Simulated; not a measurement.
# AlAs wire along [110], 2 atoms a period, H-terminated: bands by functional and under strain, part 2 of 3

What gap, if any, does the AlAs wire along [110], 2 atoms a period, H-terminated have, and how does it change with the functional and under strain?

DFT PBE, plane waves, PAW; relaxation of a wire's period (the session's first sound run).

So far. Step 2 (Relaxing the period): The cell's length comes to 4.211 Å with spin left out.

## 3. The perfect wire

This step: DFT PBE, plane waves, PAW; channels and complex bands of a perfect wire.

At the relaxed period the Bloch states of the perfect wire are found at each energy: those that move forward count the open channels, and those that decay describe how a disturbance dies away inside the wire itself. An energy step of 0.035 eV is under the 0.039 eV that the program asks for its thermal average at 300 K.

The input, input.yaml:

```yaml
crystal:
  lattice:
    - [10.034, 0.0, 0.0]
    - [0.0, 9.364, 0.0]
    - [0.0, 0.0, 4.2107762007]
  atoms:
    - { symbol: H, position: [0.348032423, 0.34956544, 0.0] }
    - { symbol: Al, position: [0.422465884, 0.499989282, 0.0] }
    - { symbol: As, position: [0.561290215, 0.499989282, 0.5] }
    - { symbol: H, position: [0.660639932, 0.378137938, 0.5] }
    - { symbol: H, position: [0.660639932, 0.621840626, 0.5] }
    - { symbol: H, position: [0.348032423, 0.650413123, 0.0] }
kpoints:
  mp_grid: { grid: [1, 1, 19] }
  band_path: { path: ["Γ", Z], npoints: 50 }
scf:
  occupations: { method: fermi_dirac, width: 0.05 }
hamiltonian:
  xc: pbe
output:
  transmission:
    e_range: [-2, 2]
    de: 0.035
    kmesh: [1, 1]
    reduced_basis: true
    leads: [[0, 0]]
  dos: { e_range: [-5, 4] }
  write_potential: true
  write_density: true
  volumetric_format: npy
  elf: true
```

Launch:

```console
$ dft run input.yaml --threads 4 --pin off --max-ram 16384MiB --backend cpu --events-out ev --progress --plain --runs-dir out
```

Numbers of over 12 decimals in the logs are rounded to 6 here.

The log of the run:

```text
[...]
Crystal: 6 atoms, lattice volume = 395.638 Å³
Basis set: ecut = 420 eV, 7669 PW (Γ)
Bands: 17, of which v1, the nominal top of the filled ones, is band 11 counted from 1 (10 counted from 0)
Symmetry: 4 space group operations
[...]
k-points: 10 of 19
[...]
SCF iter   1: F=—  HF=-5456.665248 eV  |F-HF|=—  |Δ(HF+E_count)|=         —  Δρ=1.79e-3  dr2=3.49e-2  ethr=1.77e-3  ⟨swp⟩=6.9  Hψ=1126  notcnv=0
[...]
SCF iter   6: F=-5456.663256 eV  HF=-5456.663256 eV  |F-HF|=8.96e-8  |Δ(HF+E_count)|=   8.57e-7  Δρ=2.86e-6  dr2=2.61e-8  ethr=4.55e-10  ⟨swp⟩=10.3  Hψ=761  notcnv=0
SCF 1 converged in 6 iterations: F = -5456.663256 eV  dr2 = 2.61e-8
[...]
NSCF: frozen V_eff on 51 k-points
transmission: 6 of 36 steps passed
transmission: 12 of 36 steps passed
[...]
transmission: 36 of 36 steps passed
WARN: The output density's exchange-correlation potential varies sharply where the density is thin. Do not read a vacuum level from v_tot or v_xc, or from such a field of the output density. On a cell that repeats whose density bears no net charge and no dipole along the vacuum's axis use v_es (v_loc + v_h of the components); under efield.dipole_correction with no amplitude use v_es + v_field, which holds any externa [...]
Second SCF, for the conductance: iteration 1, dr2 2.903e-8 eV
Second SCF, for the conductance: iteration 2, dr2 8.196e-9 eV
transmission: 6 of 36 steps passed
transmission: 12 of 36 steps passed
[...]
transmission: 36 of 36 steps passed
SCF converged after 6 iterations
Free energy (F): -5456.663256 eV
[...]
Internal energy: -5456.663256 eV  (E = F + TS)
E sigma→0 (E₀):  -5456.663256 eV
Fermi energy:    -2.858011 eV
[...]
--- Band table (eV; the first three rows and the last of 10) ---
  k-point 0: bands = [... 7 lower, -8.4514, -5.9222, -5.6575, -4.8583, -0.8789, 0.1997, 0.4098, 0.8816, ... 2 higher]
  k-point 1: bands = [... 7 lower, -8.4462, -5.9618, -5.6543, -4.9144, -0.7371, 0.2000, 0.4135, 0.8939, ... 2 higher]
  k-point 2: bands = [... 7 lower, -8.4309, -6.0853, -5.6452, -5.0422, -0.3544, 0.1979, 0.4227, 0.9353, ... 2 higher]
  k-point 9: bands = [... 7 lower, -8.2463, -7.3763, -5.5446, -5.5240, -0.0752, 0.3103, 1.1482, 1.4631, ... 2 higher]
--- Transmission ---
  basis      : 815 plane waves across, 6 finite elements along
  points     : 1, standing for a mesh of 1 x 1
  filling    : by a second SCF (2 iterations) under fermi_dirac of width 0.025852 eV on a mesh of 1 x 1 x 40, whose Fermi level is -2.862608 eV
  energies   : 115 from -2.000000 to 1.990000 eV about the Fermi level, 0.035000 eV apart; the leads are filled to 0.000000 eV, and channels, transmission and decay are at -0.005000 eV
  crystal 0  : H4Al1As1, at the sites [0, 0], period 4.2108 Å: whole cells are its period
    offset         : up to 0.0000 Å between an atom of the period and one for which it stands
    filled         : 3.1 meV over the level at which it is neutral
    channels       : 0.000000e0 a spin
    conductance    : none, the energies end too early or step too widely for 300 K: set another output.transmission.e_range or a lower de, or, where they end at an eighth of basis.ecutwfc, a higher one
    slowest decay  : 0.2262 /Å at (0.0000, 0.0000)
```

The job ended after 74 s (4 threads of Intel Xeon Platinum 8488C (Sapphire Rapids), shared host; peak memory 0.94 GiB).

In the SCF lines HF is the Harris–Foulkes energy and dr2 the Hartree energy of the density residual, in eV; the loop may stop once dr2 is under the threshold and the program's other checks hold. Hψ counts applications of the Hamiltonian.

This step gave:

```
channels at the energy nearest the Fermi level, one spin        : 0
slowest decay in the lead at the energy nearest the Fermi level : 0.2262 Å⁻¹
band gap                                                        : 3.979 eV
```

Table of open channels of the lead, one spin by energy, zero at the Fermi level:

| energy (eV) | open channels of the lead, one spin |
| --- | --- |
| -2.0000 | 1 |
| -1.7550 | 0 |

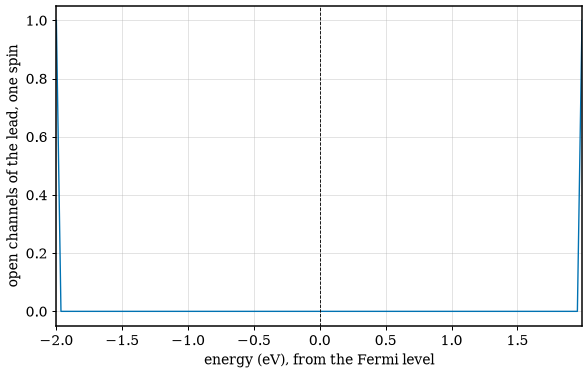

Open channels of the lead, one spin against energy.

The slowest values at each energy, most degenerate partners merged, listed up to 1.5 1/Å. Table of Im kz of the slowest decaying states by energy, zero at the Fermi level:

| energy (eV) | decay 1 (Å⁻¹) | decay 2 (Å⁻¹) | decay 3 (Å⁻¹) | decay 4 (Å⁻¹) |
| --- | --- | --- | --- | --- |
| -2.000 | 0.581 | 0.685 | 1.21 | 1.29 |
| -1.510 | 0.178 | 0.615 | 0.719 | 1.16 |
| -0.985 | 0.217 | 0.623 | 0.730 | 1.10 |
| -0.495 | 0.229 | 0.614 | 0.726 | 1.03 |
| -0.005 | 0.226 | 0.594 | 0.712 | 0.968 |
| 0.485 | 0.212 | 0.565 | 0.691 | 0.897 |
| 1.010 | 0.183 | 0.523 | 0.660 | 0.813 |
| 1.500 | 0.136 | 0.471 | 0.622 | 0.726 |

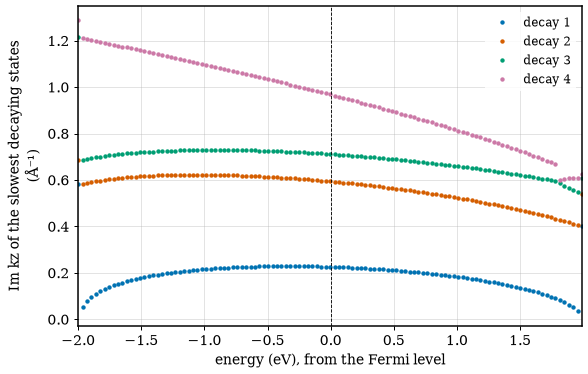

Im kz of the slowest decaying states against energy.

The electronic bands at the labelled points (eV, zero at the Fermi level):

| point | band 8 | band 9 | band 10 | band 11 | band 12 | band 13 | band 14 | band 15 |
| --- | --- | --- | --- | --- | --- | --- | --- | --- |
| Γ | -5.59 | -3.06 | -2.80 | -2.00 | 1.98 | 3.06 | 3.27 | 3.74 |
| Z | -5.39 | -4.52 | -2.69 | -2.67 | 2.78 | 3.17 | 3.99 | 4.32 |

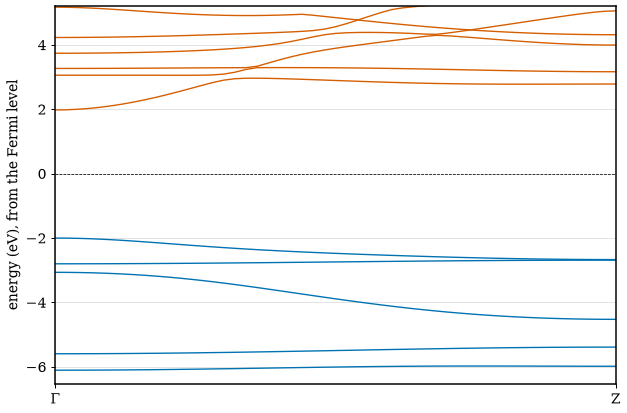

Electronic bands along the path; lines of filled and empty bands in two colours.

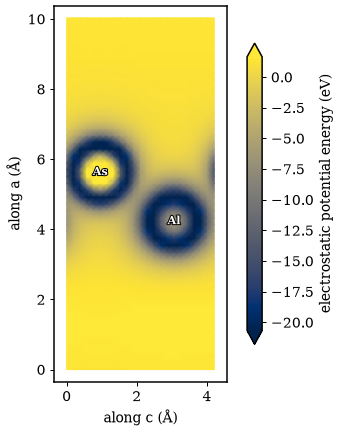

Electrostatic potential energy in the ca plane at fractional y = 0.500, with atoms of Al and As within 0.2 Å of it. With pseudopotentials it is smooth inside the atoms' cores, unlike the true potential. The map starts off the cell's origin, so that atoms lie inside it.

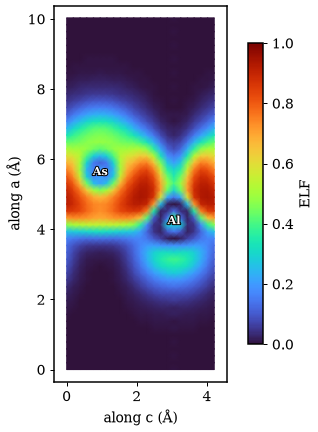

ELF in the ca plane at fractional y = 0.500, with atoms of Al and As within 0.2 Å of it. It is the smooth field of the valence electrons, not physical close to the nuclei. The map starts off the cell's origin, so that atoms lie inside it.

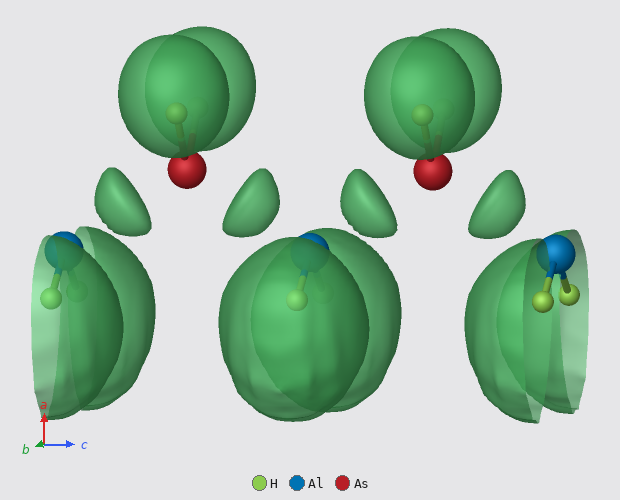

Surface of ELF = 0.85. 1×1×2 cells are drawn.

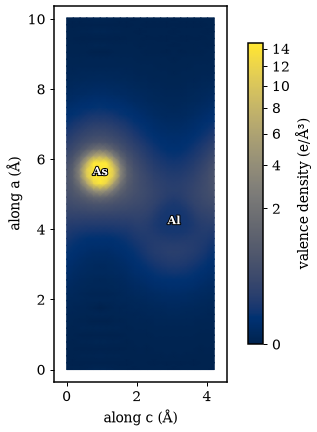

Valence density in the ca plane at fractional y = 0.500, with atoms of Al and As within 0.2 Å of it. It is the smooth field of the valence electrons, not physical close to the nuclei. The map starts off the cell's origin, so that atoms lie inside it. The colour scale is stretched toward low values.

By hand: a barrier of this wire, of length L, would pass T ∝ exp(−2κL) at this energy; with κ = 0.226 Å⁻¹ one decade takes ln 10 / (2κ) = 5.09 Å.

At the computed energy nearest the Fermi level there are 0 channels a spin; the gap is 3.98 eV.

## 4. Another level of theory, level LDA, functional LDA

This step: DFT LDA, plane waves, PAW; bands of a perfect wire at the PBE geometry.

The atoms stay at the PBE geometry and the functional changes. At fixed atoms LDA and the gradient-corrected functionals usually give like bands; this run checks that. Against the first PBE run of this kind, the mesh along the wire has 15 points against 19.

input.yaml, the sections that differ from step 3:

```yaml
kpoints:
  mp_grid: { grid: [1, 1, 15] }
  band_path: { path: ["Γ", Z], npoints: 50 }
hamiltonian:
  xc: lda
# crystal, scf: as in step 3
# output: removed
```

The log of the run:

```text
[...]
Crystal: 6 atoms, lattice volume = 395.638 Å³
Basis set: ecut = 420 eV, 7669 PW (Γ)
Bands: 17, of which v1, the nominal top of the filled ones, is band 11 counted from 1 (10 counted from 0)
Symmetry: 4 space group operations
[...]
k-points: 8 of 15
[...]
SCF iter   1: F=—  HF=-5347.947383 eV  |F-HF|=—  |Δ(HF+E_count)|=         —  Δρ=4.36e-3  dr2=9.29e-2  ethr=1.77e-3  ⟨swp⟩=7.0  Hψ=904  notcnv=0
[...]
SCF iter   6: F=-5347.926713 eV  HF=-5347.926713 eV  |F-HF|=5.84e-9  |Δ(HF+E_count)|=   4.69e-7  Δρ=4.74e-6  dr2=9.79e-8  ethr=4.55e-10  ⟨swp⟩=10.0  Hψ=646  notcnv=0
SCF 1 converged in 6 iterations: F = -5347.926713 eV  dr2 = 9.79e-8
[...]
SCF converged after 6 iterations
Free energy (F): -5347.926713 eV
[...]
Internal energy: -5347.926713 eV  (E = F + TS)
E sigma→0 (E₀):  -5347.926713 eV
Fermi energy:    -3.038474 eV
[...]
--- Band table (eV; the first three rows and the last of 8) ---
  k-point 0: bands = [... 7 lower, -8.4981, -5.9856, -5.6927, -4.9787, -1.1137, 0.1122, 0.3034, 0.7539, ... 2 higher]
  k-point 1: bands = [... 7 lower, -8.4891, -6.0545, -5.6876, -5.0623, -0.8882, 0.1081, 0.3079, 0.7666, ... 2 higher]
  k-point 2: bands = [... 7 lower, -8.4635, -6.2676, -5.6730, -5.2223, -0.3199, 0.0874, 0.3166, 0.8255, ... 2 higher]
  k-point 7: bands = [... 7 lower, -8.2780, -7.4565, -5.6167, -5.5787, -0.3135, 0.1478, 0.9622, 1.2375, ... 2 higher]
```

The job ended after 4.2 s (4 threads; peak memory 0.62 GiB; 12 s of CPU time).

This step gave:

```
band gap : 3.865 eV
```

Electronic bands along the path, in eV, zero at the Fermi level:

| point | band 8 | band 9 | band 10 | band 11 | band 12 | band 13 | band 14 | band 15 |
| --- | --- | --- | --- | --- | --- | --- | --- | --- |
| Γ | -5.46 | -2.95 | -2.65 | -1.94 | 1.92 | 3.15 | 3.34 | 3.79 |
| Z | -5.24 | -4.43 | -2.58 | -2.54 | 2.73 | 3.18 | 3.98 | 4.27 |

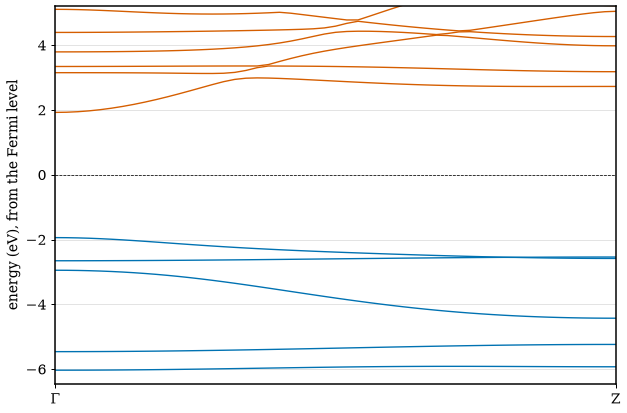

Electronic bands along the path; lines of filled and empty bands in two colours.

The gap is 3.86 eV, against 3.98 eV under PBE at the relaxed period.

## 5. Another level of theory, level PBEsol, functional PBEsol

This step: DFT PBEsol, plane waves, PAW; bands of a perfect wire at the PBE geometry.

The atoms stay at the PBE geometry and the functional changes. At fixed atoms LDA and the gradient-corrected functionals usually give like bands; this run checks that. Against the first PBE run of this kind, the mesh along the wire has 15 points against 19.

Changes to input.yaml since step 4:

```diff
@@ -18,2 +18,2 @@
 hamiltonian:
-  xc: lda
+  xc: pbesol
```

The log of the run:

```text
[...]
Crystal: 6 atoms, lattice volume = 395.638 Å³
Basis set: ecut = 420 eV, 7669 PW (Γ)
Bands: 17, of which v1, the nominal top of the filled ones, is band 11 counted from 1 (10 counted from 0)
Symmetry: 4 space group operations
[...]
k-points: 8 of 15
[...]
--- Band table (eV; the first three rows and the last of 8) ---
  k-point 0: bands = [... 7 lower, -8.4059, -5.8687, -5.5910, -4.8549, -0.9147, 0.2534, 0.4337, 0.9251, ... 2 higher]
  k-point 1: bands = [... 7 lower, -8.3972, -5.9367, -5.5860, -4.9389, -0.6887, 0.2514, 0.4388, 0.9421, ... 2 higher]
  k-point 2: bands = [... 7 lower, -8.3725, -6.1475, -5.5719, -5.1009, -0.1136, 0.2382, 0.4495, 1.0087, ... 2 higher]
  k-point 7: bands = [... 7 lower, -8.1944, -7.3487, -5.4989, -5.4804, -0.0823, 0.3122, 1.1813, 1.4461, ... 2 higher]
[key lines of the parts left out:]
SCF converged after 6 iterations
Free energy (F): -5399.335853 eV
Fermi energy:    -2.877156 eV
```

Run time: 3.1 s. Hardware: 4 threads; peak memory 0.63 GiB.

Numbers from this step:

```yaml
band_gap: 3.940 eV
```

The gap is 3.94 eV, against 3.98 eV under PBE at the relaxed period.

## 6. With spin-orbit coupling

This step: DFT PBE, plane waves, fully relativistic PAW; bands of a perfect wire with spin-orbit coupling.

Spin-orbit coupling mixes the spins and splits bands that cross or touch without it, so it can open or close channels. Fully relativistic datasets take the place of the scalar ones. Against the first PBE run of this kind, the mesh along the wire has 12 points against 19.

Changes to input.yaml since step 5:

```diff
@@ -13,3 +13,3 @@
 kpoints:
-  mp_grid: { grid: [1, 1, 15] }
+  mp_grid: { grid: [1, 1, 12] }
   band_path: { path: ["Γ", Z], npoints: 50 }
@@ -18,2 +18,6 @@
 hamiltonian:
-  xc: pbesol
+  xc: pbe
+  pseudopotentials: { kind: paw_fr }
+magnetization:
+  noncollinear: true
+  spin_orbit: true
```

The log of the run:

```text
[...]
non-collinear run that drives no moment, with spin-orbit: no starting moment large enough to seed its density (crystal.atoms[].spin), no starting occupations that ask for one, no magnetisation constraint and no magnetic field, so the semilocal B_xc is pinned to zero
Crystal: 6 atoms, lattice volume = 395.638 Å³
Basis set: ecut = 420 eV, 7669 PW (Γ)
[...]
k-point 0: bands = [... 18 lower, -5.6576, -5.6576, -4.8565, -4.8565, -0.8785, -0.8785, 0.1970, 0.1970, ... 8 higher]
  k-point 1: bands = [... 18 lower, -5.6500, -5.6498, -4.9946, -4.9724, -0.5438, -0.5313, 0.1889, 0.2047, ... 8 higher]
  k-point 2: bands = [... 18 lower, -5.6289, -5.6286, -5.2111, -5.1691, 0.0970, 0.1067, 0.3130, 0.3690, ... 8 higher]
  k-point 6: bands = [... 18 lower, -5.5446, -5.5446, -5.5255, -5.5255, -0.0737, -0.0737, 0.3071, 0.3071, ... 8 higher]
[key lines of the parts left out:]
SCF converged after 8 iterations
Magnetization: |M| = 0.0000 μB,  M = (+0.0000, +0.0000, +0.0000) μB
Free energy (F): -5456.790732 eV
Fermi energy:    -2.863760 eV
```

It took 19 s on 4 threads; peak memory 1.4 GiB.

Numbers from this step:

- band gap: 3.978 eV

The electronic bands at the labelled points (eV, zero at the Fermi level):

| point | band 19 | band 20 | band 21 | band 22 | band 23 | band 24 | band 25 | band 26 |
| --- | --- | --- | --- | --- | --- | --- | --- | --- |
| Γ | -2.79 | -2.79 | -1.99 | -1.99 | 1.99 | 1.99 | 3.06 | 3.06 |
| Z | -2.68 | -2.68 | -2.66 | -2.66 | 2.79 | 2.79 | 3.17 | 3.17 |

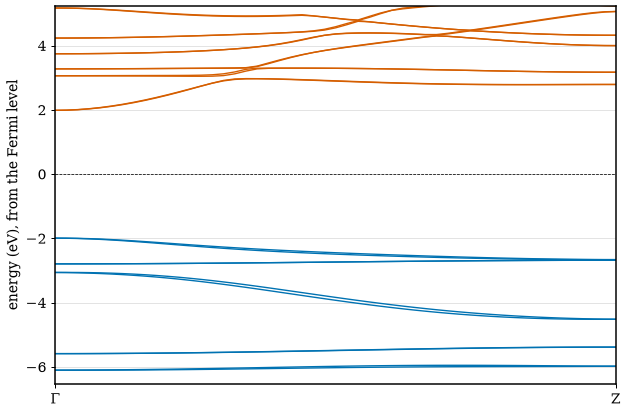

Electronic bands along the path; lines of filled and empty bands in two colours.

The gap is 3.98 eV, against 3.98 eV under PBE at the relaxed period, with no moment.

(Part 2 of 3 ends here.)

[Logs are printed without paths, hosts, clocks, repeated set-up lines and the standing remarks that a program may print on its own settings, such as how far it seeks lower states.]

[Hosts, paths, dates, database ids (printed as entryN), source tags and the programs' standing remarks are cut or masked in the printed files.]
